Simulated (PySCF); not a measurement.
CH8ClSi3 (doublet)

```yaml
atoms:
  - { symbol: C, position_ang: [-1.8872, -0.6205, 0.2684] }
  - { symbol: Si, position_ang: [-1.1717, 0.2703, -1.2489] }
  - { symbol: Si, position_ang: [1.1024, 0.5350, -0.9431] }
  - { symbol: Si, position_ang: [2.2997, 0.1576, 0.9744] }
  - { symbol: Cl, position_ang: [1.5297, -1.5770, 1.7637] }
  - { symbol: H, position_ang: [-1.3246, -1.5209, 0.4946] }
  - { symbol: H, position_ang: [-1.8601, 0.0109, 1.1520] }
  - { symbol: H, position_ang: [-2.9206, -0.9116, 0.1059] }
  - { symbol: H, position_ang: [-1.4486, -0.5573, -2.4375] }
  - { symbol: H, position_ang: [-1.9506, 1.5083, -1.4371] }
  - { symbol: H, position_ang: [1.6179, 1.7725, -1.5705] }
  - { symbol: H, position_ang: [2.2921, 1.0704, 2.1285] }
  - { symbol: H, position_ang: [3.7173, -0.1373, 0.7318] }
```

Geometry: GFN2-xTB.

These are results of PySCF, UKS B3LYP, pcH-1 on C Cl H Si, non-relativistic, mean-field spin-orbit, GIAO, not measurements.

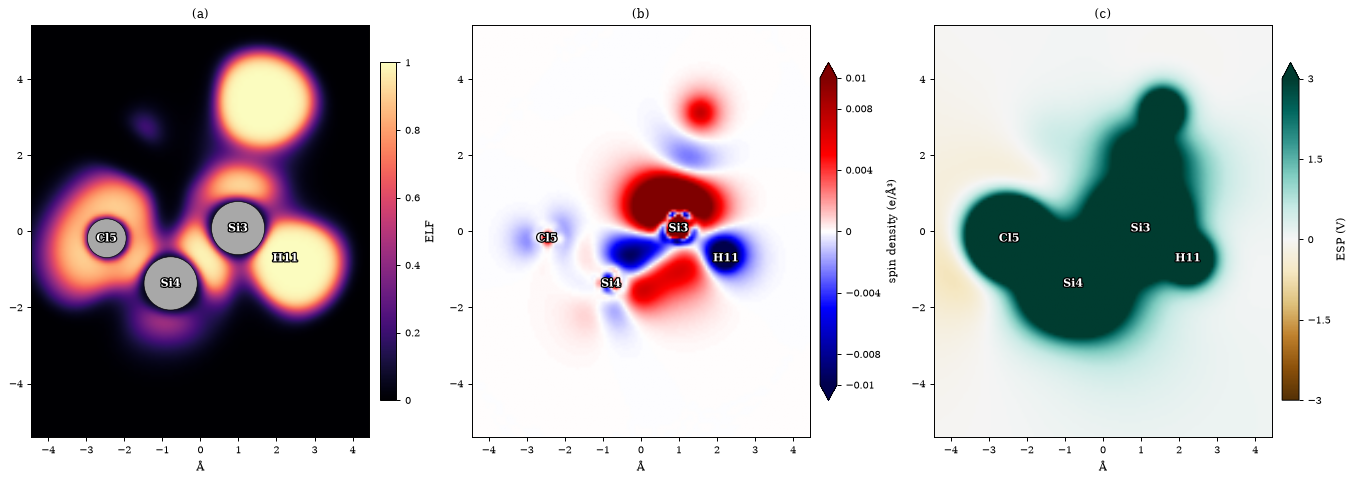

Figure 1. (a) ELF; (b) spin density (α minus β); (c) molecular electrostatic potential on the plane of atoms Si3, Si4 and Cl5. Grey discs cover the atomic cores in the ELF map.

Interpret the plot.

The section cuts through Si, Cl and H sites. Si–Cl (2.06 Å): the ELF peaks at about 0.90 between the atoms; a polar covalent bond. Si–Si (2.29 Å): the ELF peaks at about 1 between the atoms, as expected for localised, covalent bonding. Si–H (1.48 Å): the ELF climbs to about 1 towards the hydrogen, as it does in any bond to H. The ELF also peaks beside Cl5, away from the bonds: non-bonding electrons, paired or unpaired. The unpaired spin (1 electron) lies mostly on Si3 (about 0.7), Si4 (about 0.1) and Si2 (about 0.1), in electrons by Hirshfeld's partition. In this plane, outside the dense part of the molecule, the potential is most negative (−0.6 V) near Cl5.

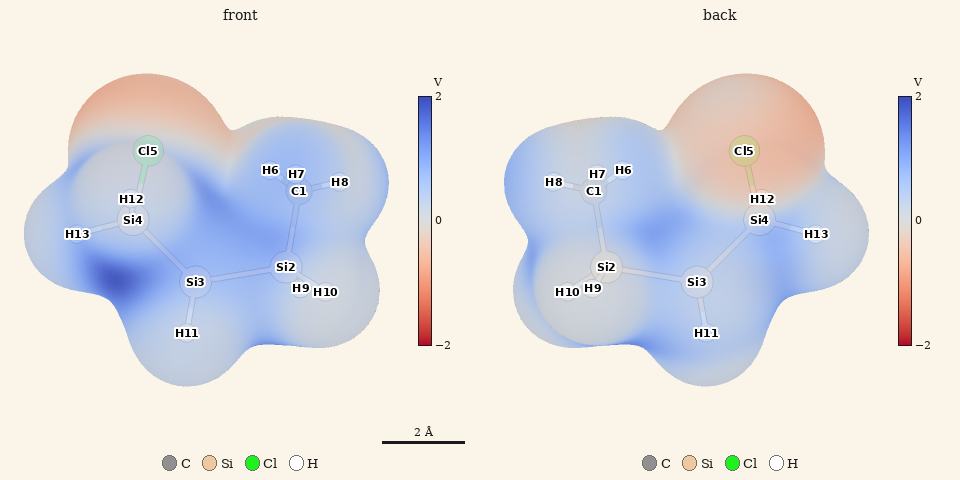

Figure 2. The molecular electrostatic potential painted on the density surface at 0.002 e/bohr³, seen from the front and from behind; the colour scale runs from red (negative) to blue (positive).

Which sites attract a positive test charge, and which a negative one?

A positive charge is drawn to the negative regions and a negative charge to the positive ones. The most negative region (about −0.6 V) lies over Cl5, the most positive (about +1.8 V) over Si4.

Run time: the PySCF run behind this (13 atoms in its input) needed 2.7 min of wall time on one thread of Intel Xeon at 2.5 GHz, with a peak memory of 0.91 GiB. The host was shared, so the time is rough.
